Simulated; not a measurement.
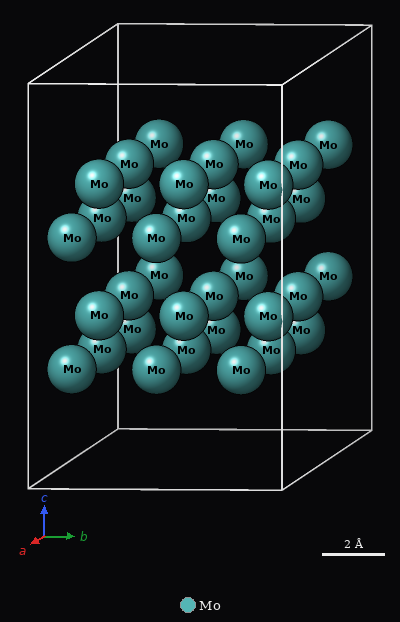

Fig. 1: The structure as given in the input (spheres-only view of the 3 × 3 repeat of the cell, with the vacuum cut short, seen slightly off an axis).

Single-point calculation of Mo

Mo (slab, 4 atoms in the cell), computed with DFT, PBE, all-electron PAW with datasets made for the crystal, scalar-relativistic, no spin polarisation.

It belongs to a series of runs on one base structure; here: crystal datasets.

## Input
```yaml
crystal:
  lattice:
    - [2.7373676609, 0.0, 0.0]
    - [-0.912455887, 2.5808149808, 0.0]
    - [0.0, 0.0, 22.7052]
  atoms:
    - { symbol: Mo, position: [0.25, 0.25, 0.3560123116] }
    - { symbol: Mo, position: [0.75, 0.75, 0.4503581334] }
    - { symbol: Mo, position: [0.25, 0.25, 0.5496418663] }
    - { symbol: Mo, position: [0.75, 0.75, 0.6439876881] }
kpoints:
  mp_grid: { grid: [13, 13, 1] }
scf:
  occupations: { method: fermi_dirac, width: 0.1 }
hamiltonian:
  xc: pbe
  pseudopotentials: { kind: all_electron, datasets: crystal }
output:
  forces: true
  stress: true
  eigenvalues: true
efield:
  axis: 3
  amplitude: 0
  dipole_correction: true
```

Machine: 1 thread of Arm Neoverse V2, 24 GiB of memory available, shared host.

Launch command:
```bash
dft run input.yaml --threads 1 --pin off --max-ram 3584MiB --backend cpu --events-out ev --progress --plain --runs-dir out
```

## Log
```
hamiltonian.pseudopotentials.datasets: crystal makes datasets for this crystal and solves the spheres of its atoms anew in each pass: cutoff 320.0 eV, the density's 1280.0 eV; recipe 415ad8dd3d77.33, for an error of 0.50 meV an atom under PBE, 2.0 meV for the cell; an energy difference from a run of another recipe may be off by several times the error for the cell, under r2SCAN by more, where some 0.1 meV an atom stays at smaller errors; Mo in spheres of 1.328 Å, 6 of its electrons in bands, 8 on its site; only band paths and densities of states list, in semicore columns, the levels of the semicore shells that are solved separately: 4s of Mo, 4p of Mo
band count auto-derived: 25 (N_el = 24.0; filled up to band 12; 16 by the electrons, moments and atoms)
Engine: dft, aarch64-unknown-linux-gnu
Pseudopotentials: kind: all_electron
Pseudopotential: Mo, paw, valence charge 14, recommended cutoff 320 eV (normal), crystal/all_electron/pbe/scalar/gaussian/Mo, Koelling and Harmon's equation, gaussian nucleus
Functional definition: PBE
  parameter kappa = 0.804
  parameter beta = 0.06672455060314922
  exchange = pbe_x(kappa = kappa, mu = beta*pi^2/3)
  correlation = pbe_c(beta = beta)
Crystal: 4 atoms, lattice volume = 160.404 Å³
Basis set: ecut = 320 eV, 2037 PW (Γ), exchange–correlation on 32×32×270 points (8 copies of the dense FFT grid, shifted against one another)
Bands: 25, of which v1, the nominal top of the filled ones, is band 12 counted from 1 (11 counted from 0)
Symmetry: 4 space group operations
k-points: 49 of 169
Non-local potential: Mo, projectors of the file, l = 0: 1, l = 1: 1, l = 2: 2
PAW form: soft (Blöchl's): semilocal exchange-correlation on the pseudo side does not see the compensation charge
PAW one-centre angular grid: Mo, 590 points (default); XC on its mesh's 1871 points in the sphere
Initial density: superposition of atomic densities (neutral atoms: chi_scale 0, normalization atom)
Initial wavefunctions: pseudopotential atomic-orbital guess
Functional: x = pbe(κ = 0.804, μ = 0.2195149727645171), c = pbe(β = 0.06672455060314922)
iter 1 solved again at ethr=7.32e-2 eV; its pass at ethr=1.00e-1 eV (dr2=1.76e1 eV) is discarded
SCF iter   1: F=—  HF=-440712.518141 eV  |F-HF|=—  |Δ(HF+E_count)|=         —  Δρ=7.39e-2  dr2=1.91e1  ethr=7.32e-2  p=0.000 e·Å  D=1.26e-13 V/Å  ΔV_dip=-0.00 eV  dr2_dipole=1.98e-10  V_vac-E_F(+/−)=6.07/6.07 eV  ⟨swp⟩=2.0  Hψ=7129  notcnv=0
efield: sawtooth ramp at fractional position 0.9500 (placed from the atoms, in the widest stretch of the axis that holds none; the zero of the levels goes with the place), width 0.1000; the density the first Hamiltonian is built on has a dipole p = 0.000 e·Å; the dipole correction subtracts the counter field D = 1.26e-13 V/Å, which shifts the + side's vacuum level by -0.00 eV against the − side's; the planar-averaged density in the ramp window peaks in size at 1.4e-6 e/Å³
preconditioner: auto → LDOS  [metal: Δε(μ)=0.051 eV  Ē_g=6.153 eV  σ=0.100 eV  W_gap=0.13  n_scr=14 (ndim 8)  ℏωp=14.4 eV  f_vac=0.495  D(μ)=4.03/eV (n_scr^D=14)  β→1.0]
SCF iter   2: F=—  HF=-440709.234910 eV  |F-HF|=—  |Δ(HF+E_count)|=    3.28e0  Δρ=2.98e-2  dr2=3.69e0  ethr=7.32e-2  p=-0.000 e·Å  D=-2.63e-5 V/Å  ΔV_dip=0.00 eV  dr2_dipole=4.24e-10  V_vac-E_F(+/−)=4.23/4.23 eV  ⟨swp⟩=4.0  Hψ=2720  notcnv=0  defer=31
iter 3 solved again at ethr=8.13e-4 eV; its pass at ethr=1.54e-2 eV (dr2=1.95e-1 eV) is discarded
SCF iter   3: F=—  HF=-440709.003810 eV  |F-HF|=—  |Δ(HF+E_count)|=   2.31e-1  Δρ=9.20e-3  dr2=2.60e-1  ethr=8.13e-4  p=-0.000 e·Å  D=-2.36e-5 V/Å  ΔV_dip=0.00 eV  dr2_dipole=1.98e-8  V_vac-E_F(+/−)=4.77/4.77 eV  ⟨swp⟩=3.9  Hψ=5802  notcnv=0  defer=24
eigensolver tolerance schedule calibrated: the retry pair's looser diagonalisation under-reported the residual by θ = 0.25 (0.20/decade); ethr = c·dr2/N_el runs at the constant in force after the calibration composes with the one it found (an armed cap, an earlier calibration), c = 2.6e-2
SCF iter   4: F=—  HF=-440708.953976 eV  |F-HF|=—  |Δ(HF+E_count)|=   4.98e-2  Δρ=3.58e-3  dr2=5.02e-2  ethr=2.84e-4  p=0.000 e·Å  D=7.28e-7 V/Å  ΔV_dip=-0.00 eV  dr2_dipole=4.33e-9  V_vac-E_F(+/−)=4.66/4.66 eV  ⟨swp⟩=3.5  Hψ=3216  notcnv=0  defer=6
SCF iter   5: F=—  HF=-440708.952177 eV  |F-HF|=—  |Δ(HF+E_count)|=   1.80e-3  Δρ=1.54e-3  dr2=4.89e-3  ethr=5.50e-5  p=0.000 e·Å  D=1.95e-6 V/Å  ΔV_dip=-0.00 eV  dr2_dipole=1.38e-9  V_vac-E_F(+/−)=4.62/4.62 eV  ⟨swp⟩=3.3  Hψ=2456  notcnv=0  defer=12
SCF iter   6: F=—  HF=-440708.953323 eV  |F-HF|=—  |Δ(HF+E_count)|=   1.15e-3  Δρ=5.15e-4  dr2=2.12e-3  ethr=5.36e-6  p=0.000 e·Å  D=3.15e-6 V/Å  ΔV_dip=-0.00 eV  dr2_dipole=7.14e-10  V_vac-E_F(+/−)=4.62/4.62 eV  ⟨swp⟩=3.5  Hψ=2693  notcnv=0  defer=4
SCF iter   7: F=—  HF=-440708.953286 eV  |F-HF|=—  |Δ(HF+E_count)|=   3.77e-5  Δρ=2.47e-4  dr2=3.87e-4  ethr=2.32e-6  p=0.000 e·Å  D=1.50e-6 V/Å  ΔV_dip=-0.00 eV  dr2_dipole=1.61e-10  V_vac-E_F(+/−)=4.61/4.61 eV  ⟨swp⟩=2.0  Hψ=2609  notcnv=0  defer=1
SCF iter   8: F=—  HF=-440708.953284 eV  |F-HF|=—  |Δ(HF+E_count)|=   1.63e-6  Δρ=6.97e-5  dr2=1.36e-5  ethr=4.23e-7  p=0.000 e·Å  D=9.07e-7 V/Å  ΔV_dip=-0.00 eV  dr2_dipole=1.35e-10  V_vac-E_F(+/−)=4.60/4.60 eV  ⟨swp⟩=2.2  Hψ=1964  notcnv=0
SCF iter   9: F=—  HF=-440708.953287 eV  |F-HF|=—  |Δ(HF+E_count)|=   2.49e-6  Δρ=2.68e-5  dr2=4.82e-6  ethr=1.49e-8  p=0.000 e·Å  D=2.70e-7 V/Å  ΔV_dip=-0.00 eV  dr2_dipole=2.14e-11  V_vac-E_F(+/−)=4.59/4.59 eV  ⟨swp⟩=3.3  Hψ=2425  notcnv=0
SCF iter  10: F=—  HF=-440708.953287 eV  |F-HF|=—  |Δ(HF+E_count)|=   1.56e-7  Δρ=1.46e-5  dr2=2.42e-6  ethr=5.27e-9  p=0.000 e·Å  D=1.38e-7 V/Å  ΔV_dip=-0.00 eV  dr2_dipole=3.28e-13  V_vac-E_F(+/−)=4.59/4.59 eV  ⟨swp⟩=3.1  Hψ=2113  notcnv=0
SCF iter  11: F=—  HF=-440708.953287 eV  |F-HF|=—  |Δ(HF+E_count)|=   5.17e-8  Δρ=4.40e-6  dr2=1.95e-7  ethr=2.64e-9  p=0.000 e·Å  D=5.19e-10 V/Å  ΔV_dip=-0.00 eV  dr2_dipole=1.65e-12  V_vac-E_F(+/−)=4.59/4.59 eV  ⟨swp⟩=2.0  Hψ=1934  notcnv=0
SCF iter  12: F=-440708.953287 eV  HF=-440708.953287 eV  |F-HF|=6.52e-9  |Δ(HF+E_count)|=   9.78e-9  Δρ=1.85e-6  dr2=1.01e-8  ethr=2.13e-10  p=0.000 e·Å  D=3.33e-8 V/Å  ΔV_dip=-0.00 eV  dr2_dipole=6.78e-14  V_vac-E_F(+/−)=4.59/4.59 eV  ⟨swp⟩=2.6  Hψ=1983  notcnv=0
SCF 1 converged in 12 iterations: F = -440708.953296 eV  dr2 = 1.01e-8
  Residual-converged pass: ⟨swp⟩=3.0  Hψ=2270  notcnv=0  max |occ|·‖R‖ = 6.5e-6 eV (tolerance 6.7e-6 eV)  dr2=9.48e-9  dr2_onsite=1.90e-9  max |Δocc| = 2.5e-9
  greatest PAW one-centre occupation: 0.440 electrons in one spin orbital (limit 2), on the Mo atom at site 3 (counted from 0), in its partial waves of l = 2
```

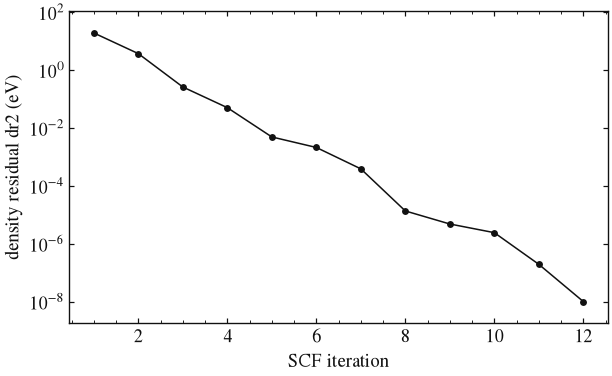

Fig. 2: Convergence of the self-consistent field: density residual dr2 against the SCF iteration. The residual falls at every step.

```
SCF converged after 12 iterations
Free energy (F): -440708.953296 eV
Harris-Foulkes:  -440708.953296 eV  (|F-HF|=6.52e-9)
Internal energy: -440708.824728 eV  (E = F + TS)
E sigma→0 (E₀):  -440708.889012 eV
Entropy (-TS):   -0.128568 eV (-32.142 meV/atom)
Past the cutoff: the bands carry plane waves up to 1.75 times it, of which those up to 1.5 times it add -0.000162 eV an atom, each by itself; the spheres take 0.000131 eV an atom off the energy for waves past 1.75 times it
By the cutoff:   a pressure is off by up to 0.005 GPa (1.2 times the spheres' own share and the shells' term, over an atom's volume, and 0.004 GPa: a bound that held against runs at twice the plane waves)
Past the cutoffs: a stress includes 0.0012 GPa for waves and charges beyond them, in addition to the slope of what the spheres take
In the spheres:  the bands' charges fall short by 1.1e-6 e at most (sound up to 1e-3), those of shells solved beside the bands by 1.8e-7 e (sound up to 5e-4)
Fermi energy:    6.452410 eV
Dipole field:    D = 0.000001 V/Å  (p = 0.000000 e·Å, saw-weighted, corrected)
Work function:   Φ+ = 4.5862 eV   Φ− = 4.5862 eV
Levels:          The Fermi level and band energies are counted from a zero that moves with the ramp; work functions are not
--- Per-component energies (eV) ---
  E_band       = 90.368332
  E_kinetic    = 446.409765
  E_local      = -60271.871112  (includes V_loc(G=0)·N_el)
  E_nonlocal   = 29.618740
  E_hartree    = 30138.894557
  E_xc         = -454.108102
  E_vxc        = -391.837156  (∫ρ·V_xc dr)
  E_paw        = -445113.091860  (= ΣΔE_a)
  E_vpaw       = -11205.205174  (= ΣTr[D̂ρ^β])
  E_efield     = 0.000000  (sawtooth field / dipole correction)
  E_vefield    = 0.000000  (∫n·V_field dr)
  E_ewald      = 23309.844024
  E_smearing   = -0.128568  (= −TS)
  E_closure    = 11205.479261  (closes the sum)
  Σ components = -440708.953296   (vs F -440708.953296, Δ=0.00e0)
  The terms above E_closure are by the made datasets' own strengths, without shells solved beside the bands.
--- Forces (eV/Å), atoms counted from 1 ---
  atom   1  Mo    -0.00000000     0.00000000    -0.00108887
  atom   2  Mo    -0.00000000     0.00000000     0.00476595
  atom   3  Mo     0.00000000     0.00000000    -0.00476978
  atom   4  Mo     0.00000000     0.00000000     0.00109334
  max |Σ_I F_I| component: 6.48e-7 eV/Å
--- Stress (GPa, compression-positive) ---
       -2.706414      -0.419100       0.000000
       -0.419100      -3.002763      -0.000000
       -0.000000       0.000000      -0.003534
  P = ⅓ Tr σ = -1.9042 GPa (-19.042 kbar)
  It holds what live shells' own plane waves past their cutoff add
--- Band table (eV; the first three rows and the last of 49) ---
  k-point 0: bands = ["-0.3438", "0.8723", "1.3043", "1.6161", "3.1159", "3.6693", "4.5640", "4.9746", "4.9997", "5.1251", "5.2381", "5.3422", "6.6202", "6.6377", "7.5595", "7.5655", "7.9454", "8.0146", "8.0867", "8.1745", "8.2032", "8.5303"]
  k-point 1: bands = ["-0.1574", "1.0520", "1.4820", "1.8063", "3.1653", "3.7000", "4.5816", "4.7758", "4.8499", "4.9817", "5.2872", "5.6123", "6.3258", "6.8100", "7.1786", "7.4275", "7.6367", "7.9170", "8.0533", "8.1501", "8.3407", "8.6349"]
  k-point 2: bands = ["0.3500", "1.4987", "1.9453", "2.2712", "3.2828", "3.7505", "4.3443", "4.4903", "4.6353", "4.8328", "5.5053", "5.6880", "6.2460", "6.2820", "7.2740", "7.3194", "7.6121", "7.7205", "8.0940", "8.1471", "8.4467", "8.7502"]
  k-point 48: bands = ["1.2502", "1.3934", "1.4418", "2.1377", "2.3626", "2.5743", "3.4056", "4.5579", "4.8117", "6.8458", "7.1794", "7.3315", "7.4219", "7.9296", "8.8782", "9.3045", "9.4979", "10.1089", "10.4221", "10.8617", "10.9650", "11.6285"]
```

## Key numbers

| quantity | value |
| --- | --- |
| outcome | converged |
| electrons in bands (core shells apart) | 24 |
| free energy | −440708.9533 eV |
| Fermi energy | 6.452 eV |
| largest force (length of the vector) | 0.005 eV/Å |
| wall time | 57 s |
| peak memory | 1 GiB |
